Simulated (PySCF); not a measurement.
C4H8OSi2 (SMILES C=C1[SiH2]C=CO[SiH2]1)

Input

```
{"job": {"kind": "uv", "xc": "wB97X-D", "basis": "def2-SVPD", "nstates": 8, "ntriplets": 3}, "charge": 0, "multiplicity": 1}
C     -2.367074    -0.444431    -0.357946
C     -1.100663    -0.139795    -0.095521
Si     0.210690    -1.472412     0.203512
C      1.887348    -0.639352     0.154329
C      2.099591     0.667375     0.031003
O      1.176169     1.630043    -0.085768
Si    -0.456947     1.628198     0.003972
H     -3.121551     0.309991    -0.527650
H     -2.712477    -1.466380    -0.416549
H      0.129340    -2.500264    -0.844937
H      0.000562    -2.087852     1.524455
H      2.768455    -1.258640     0.230329
H      3.103371     1.087152     0.006306
H     -0.790465     2.240357     1.292915
H     -0.830762     2.453999    -1.140362
```

Run with:

```sh
OMP_NUM_THREADS=1 python probes_run.py task.json out
```

Geometry: GFN2-xTB.

All numbers below come from PySCF 2.14.0, wB97X-D/def2-SVPD, SCF density, gas phase.

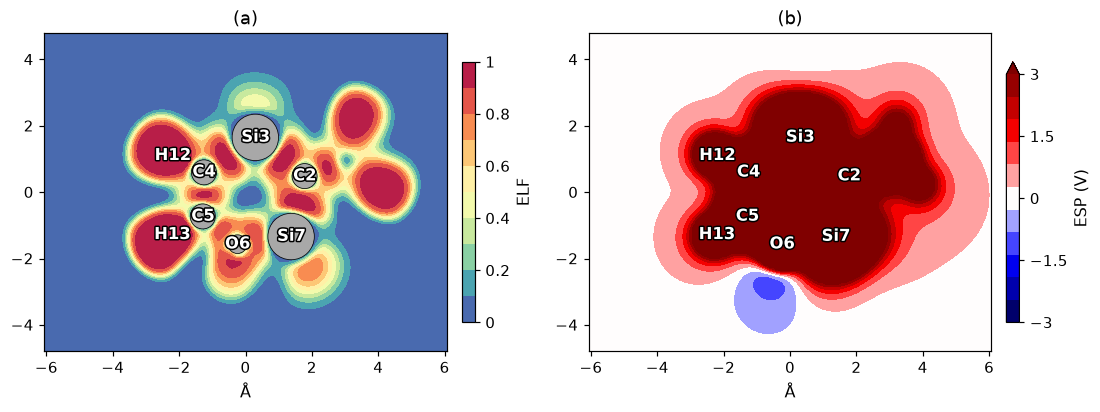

Figure 1. (a) electron localisation function; (b) molecular electrostatic potential on the plane of atoms C4, C5 and H13. Grey discs cover the atomic cores in the ELF map.

> Describe what can be read from this map.

Atoms in the plane: C, Si, O and H.
C–C (1.33 Å): the ELF peaks at about 0.95 between the atoms (a multiple bond).
C–O (1.34 Å): the ELF peaks at about 0.90 between the atoms, as expected for a shared but strongly polarised pair.
Si–O (1.64 Å): the ELF peaks at about 0.90 between the atoms (a shared but strongly polarised pair).
C–Si (1.87 Å): the ELF peaks at about 0.95 between the atoms; a covalent bond.
C–H (1.08 Å): the ELF climbs to about 1 towards the hydrogen, as it does in any bond to H: an ordinary covalent bond to hydrogen.
The ELF also peaks beside O6, away from the bonds: lone-pair regions.
In this plane, outside the dense part of the molecule, the potential is most negative (−1.2 V) near O6.

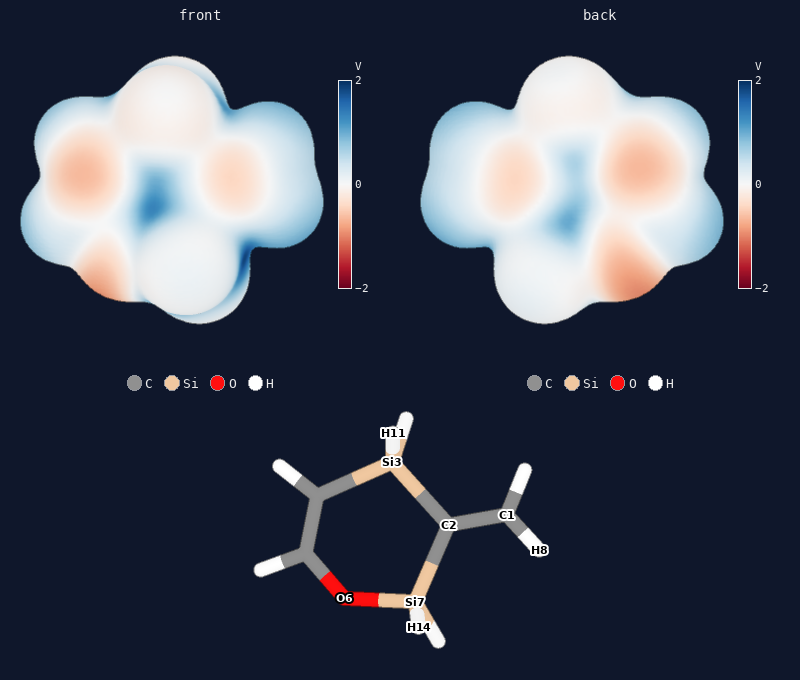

Figure 2. The molecular electrostatic potential painted on the density surface at 0.002 e/bohr³, seen from the front and from behind; red is negative and blue positive. The bare structure is drawn below in the same view.

> Where is the surface potential most negative and most positive?

The most negative region (about −0.9 V, or −21 kcal/mol for a unit charge) lies over O6, the most positive (about +1.6 V, or +37 kcal/mol for a unit charge) over Si7.

The TDDFT wB97X-D/def2-SVPD run behind this (15 atoms in its input) took 28 s (wall time) on one thread of AMD EPYC 9R45, with a peak memory of 0.9 GiB. The host was shared with other jobs.
